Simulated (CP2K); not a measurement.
# C2H4N2O (SMILES OC1=NCN1) at AM1

Aim: the vertical ionisation energy of C2H4N2O at AM1, from 2 runs. 

The results are computed with CP2K 2026.2.

1 further run of the same task is left out (it didn't finish).

**1. The molecule**

The species is C2H4N2O (9 atoms), meant as a singlet with charge 0. As SMILES, `OC1=NCN1`. Geometry: relaxed at GFN2-xTB. This is one conformer, not always the lowest.

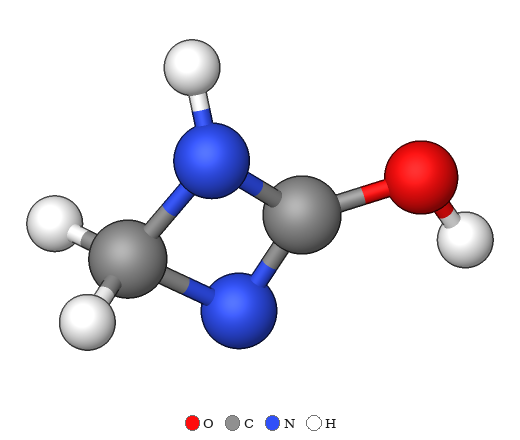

Viewed from a chosen angle; oxygen red, carbon grey, nitrogen blue, hydrogen white.

**2. Energy and forces at AM1**

molecule.xyz

```xyz
9

O     -0.665910     1.925170    -0.191220
C     -0.194260     0.687990    -0.174320
N      0.128670    -0.137990    -1.117230
C      0.432570    -1.108800    -0.055870
N      0.156860    -0.048270     0.929130
H     -0.710330     2.224140    -1.108910
H      1.465720    -1.454170    -0.042810
H     -0.261130    -1.948450    -0.033100
H     -0.352190    -0.139640     1.794320
```

gas.inp

```
&GLOBAL
  PROJECT_NAME gas
  RUN_TYPE ENERGY_FORCE
  PRINT_LEVEL MEDIUM
&END GLOBAL

&FORCE_EVAL
  METHOD QS
  &DFT
    # Quickstep
    &QS
      METHOD AM1
      EPS_DEFAULT 1.0E-10
      &SE
        &COULOMB
          CUTOFF [angstrom] 50
          RC_RANGE [angstrom] 0
        &END COULOMB
        &EXCHANGE
          CUTOFF [angstrom] 50
          RC_RANGE [angstrom] 0
        &END EXCHANGE
      &END SE
    &END QS
    # cluster boundary conditions
    &POISSON
      PERIODIC NONE
      POISSON_SOLVER ANALYTIC
    &END POISSON
    # self-consistent field
    &SCF
      SCF_GUESS ATOMIC
      EPS_SCF 1.0E-07
      MAX_SCF 50
      &OT
        MINIMIZER CG
        PRECONDITIONER FULL_ALL
      &END OT
      &OUTER_SCF
        EPS_SCF 1.0E-07
        MAX_SCF 5
      &END OUTER_SCF
    &END SCF
    # extra output
    &PRINT
      &MOMENTS
        PERIODIC F
        REFERENCE COM
        MAX_MOMENT 1
      &END MOMENTS
      &MO_CUBES
        NLUMO 1
        NHOMO -1
        WRITE_CUBE F
      &END MO_CUBES
      &HIRSHFELD OFF
      &END HIRSHFELD
    &END PRINT
  &END DFT
  # atoms, cell and kinds
  &SUBSYS
    &CELL
      ABC 12.2 14.2 12.9
      PERIODIC NONE
    &END CELL
    &TOPOLOGY
      COORD_FILE_NAME molecule.xyz
      COORD_FILE_FORMAT XYZ
      &CENTER_COORDINATES
      &END CENTER_COORDINATES
    &END TOPOLOGY
  &END SUBSYS
  # extra output
  &PRINT
    &FORCES ON
    &END FORCES
  &END PRINT
&END FORCE_EVAL
```

Started as:

```sh
$ OMP_NUM_THREADS=1 cp2k.psmp -i gas.inp > gas.out 2>&1
```

The log of the run (excerpt; [...] marks lines left out):

```text
CP2K| version string:                                       CP2K version 2026.2
[...]
 GLOBAL| Method name                                                        CP2K
[...]
 GLOBAL| Run type                                                   ENERGY_FORCE
[...]
                             - Atoms:                                          9
[...]
                             - Spherical basis functions:                     24
[...]
 Number of electrons:                                                         28
[...]
     1 OT CG       0.15E+00    0.0     0.42092855       -32.3199134183 -3.23E+01
[...]
     9 OT CG       0.39E+00    0.0     0.00000010       -38.3145999579 -1.04E-11
  *** SCF run converged in     9 steps ***
  Core-core repulsion energy [eV]:                           2201.73157241982835
  Core Hamiltonian energy [eV]:                             -1694.64861483582195
  Two-electron integral energy [eV]:                        -3099.35248869817588
  Electronic energy [eV]:                                   -3244.32485918491011
  Total energy [eV]:                                        -1042.59328676508198
  Atomic reference energy [eV]:                              1044.37371915436006
  Heat of formation [kcal/mol]:                                41.05774952740709
[...]
 SE_DIPOLE| Moment [Debye]          1.11420308       0.44594328      -1.21587830
 SE_DIPOLE| Derivative [a.u.]       0.00000000       0.00000000       0.00000000
 *** WARNING in qs_scf_post_se.F:140 :: Printing of MO cube files not ***
 *** implemented for Semi-Empirical method.                           ***
 ENERGY| Total FORCE_EVAL ( QS ) energy [hartree]            -38.314599957909884
 FORCES| Atomic forces [hartree/bohr]
 FORCES|   Atom     x               y               z               |f|
 FORCES|      1 -2.28981870E-02  5.39969228E-02  1.37539412E-02   6.02425559E-02
 FORCES|      2 -1.89429305E-02  4.27716408E-02 -4.37399680E-04   4.67807566E-02
 FORCES|      3  1.80408172E-02 -4.31950673E-02 -5.25076732E-02   7.03444430E-02
 FORCES|      4  1.92264894E-03 -1.28778106E-02 -1.90357454E-03   1.31589582E-02
 FORCES|      5  8.14800150E-03 -1.91102841E-02  6.15398342E-02   6.49518597E-02
 FORCES|      6  2.42143689E-04  2.96538595E-03 -7.38460833E-03   7.96144381E-03
 FORCES|      7  2.06461199E-02 -6.96304185E-03  1.45708039E-03   2.18373374E-02
 FORCES|      8 -1.34875257E-02 -1.87609974E-02  1.58688547E-03   2.31604529E-02
 FORCES|      9  6.32891203E-03  1.17325178E-03 -1.61044856E-02   1.73431861E-02
 FORCES| Sum    -3.88578059E-16  7.49400542E-16 -5.27355937E-16
 FORCES| Total atomic force                                       9.95338316E-16
[...]
```

It took 1.3 s on 1 thread of Arm Neoverse N1, shared host; peak memory 0.14 GiB.

**3. The doublet cation, same level**

molecule.xyz is that of step 2.

qs.inp

```
&GLOBAL
  PROJECT qs
  RUN_TYPE ENERGY_FORCE
  PRINT_LEVEL MEDIUM
&END
&FORCE_EVAL
  METHOD QUICKSTEP
  &DFT
    CHARGE 1
    MULTIPLICITY 2
    UKS T
    ! Quickstep
    &QS
      METHOD AM1
      EPS_DEFAULT 1.0E-10
      &SE
        &COULOMB
          CUTOFF [angstrom] 50
          RC_RANGE [angstrom] 0
        &END
        &EXCHANGE
          CUTOFF [angstrom] 50
          RC_RANGE [angstrom] 0
        &END
      &END
    &END
    ! no periodic images
    &POISSON
      PERIODIC NONE
      POISSON_SOLVER ANALYTIC
    &END
    ! SCF settings
    &SCF
      SCF_GUESS ATOMIC
      EPS_SCF 1.0E-07
      MAX_SCF 150
      ADDED_MOS 2
      &DIAGONALIZATION
        ALGORITHM STANDARD
      &END
      &MIXING
        METHOD DIRECT_P_MIXING
        ALPHA 0.4
      &END
    &END
    ! extra output
    &PRINT
      &MOMENTS
        PERIODIC F
        REFERENCE COM
        MAX_MOMENT 1
      &END
      &MO ON
        ENERGIES T
        OCCUPATION_NUMBERS T
        NDIGITS 6
        &EACH
          QS_SCF 0
        &END
        ADD_LAST NUMERIC
      &END
      &HIRSHFELD OFF
      &END
    &END
  &END
  ! structure
  &SUBSYS
    &CELL
      ABC 12.2 14.2 12.9
      PERIODIC NONE
    &END
    &TOPOLOGY
      COORD_FILE_NAME molecule.xyz
      COORD_FILE_FORMAT XYZ
      &CENTER_COORDINATES
      &END
    &END
  &END
  ! extra output
  &PRINT
    &FORCES ON
    &END
  &END
&END
```

Started as:

```sh
$ OMP_NUM_THREADS=1 cp2k.psmp -i qs.inp -o qs.out
```

The log of the run (excerpt; [...] marks lines left out):

```text
CP2K| version string:                                       CP2K version 2026.2
[...]
 GLOBAL| Method name                                                        CP2K
[...]
 GLOBAL| Run type                                                   ENERGY_FORCE
[...]
                             - Atoms:                                          9
[...]
                             - Spherical basis functions:                     24
[...]
 Number of electrons:                                                         14
[...]
     1 P_Mix/Diag. 0.40E+00    0.0     0.37685353       -29.8043553017 -2.98E+01
[...]
    42 DIIS/Diag.  0.75E-07    0.0     0.00000009       -37.9713406651 -1.07E-13
  *** SCF run converged in    42 steps ***
  Core-core repulsion energy [eV]:                           2201.73157241982835
  Core Hamiltonian energy [eV]:                             -1649.64081770825419
  Two-electron integral energy [eV]:                        -3170.68696219604408
  Electronic energy [eV]:                                   -3234.98429880627646
  Total energy [eV]:                                        -1033.25272638644810
  Atomic reference energy [eV]:                              1044.37371915436006
  Heat of formation [kcal/mol]:                               256.45620598161372
[...]
 ENERGY| Total FORCE_EVAL ( QS ) energy [hartree]            -37.971340665112827
 FORCES| Atomic forces [hartree/bohr]
 FORCES|   Atom     x               y               z               |f|
 FORCES|      1 -1.00726069E-02  1.75198060E-02  2.01104134E-02   2.85101690E-02
 FORCES|      2 -3.25286163E-02  1.32512950E-01  8.80659807E-02   1.62398922E-01
 FORCES|      3  3.10937521E-02 -1.05323178E-01 -1.02217631E-01   1.50027455E-01
 FORCES|      4  2.19902088E-02 -2.57034206E-02 -1.03500387E-02   3.53745448E-02
 FORCES|      5 -3.12711925E-02 -1.80224792E-03  1.53481716E-02   3.48812550E-02
 FORCES|      6 -1.82491367E-03  1.24218699E-02 -1.55014865E-02   1.99481640E-02
 FORCES|      7  2.70817504E-02 -1.05079199E-02  9.46011430E-04   2.90642826E-02
 FORCES|      8 -1.64122988E-02 -2.42749112E-02  4.15414242E-05   2.93025015E-02
 FORCES|      9  1.19439169E-02  5.15705129E-03  3.55703806E-03   1.34872105E-02
 FORCES| Sum    -5.68989300E-16 -2.77555756E-17 -9.46291656E-16
 FORCES| Total atomic force                                       1.10453026E-15
[...]
```

Wall time 0.55 s (1 thread of Arm Neoverse N1, shared host); peak memory 0.14 GiB.

**4. Outcome**

Level: AM1.

| quantity | value |
| --- | --- |
| singlet C2H4N2O: total energy | -38.31460 Eh |
| singlet C2H4N2O: dipole moment | 1.71 D |
| singlet C2H4N2O: heat of formation at this unrelaxed shape | 41.1 kcal/mol |
| singlet C2H4N2O: largest force on an atom | 3.617 eV/Å |
| doublet cation: total energy | -37.97134 Eh |
| doublet cation: HOMO energy (highest over α and β) | -17.03 eV |
| doublet cation: LUMO energy (lowest over α and β) | -8.81 eV |
| doublet cation: heat of formation at this unrelaxed shape | 256.5 kcal/mol |
| doublet cation: largest force on an atom | 8.351 eV/Å |
| vertical ionisation energy (to the doublet cation) | 9.341 eV |

**Reading.** The vertical ionisation energy comes to 9.34 eV (901 kJ/mol). The largest force (singlet C2H4N2O) is 3.62 eV/Å: the shape isn't a stationary point for this species at this level.
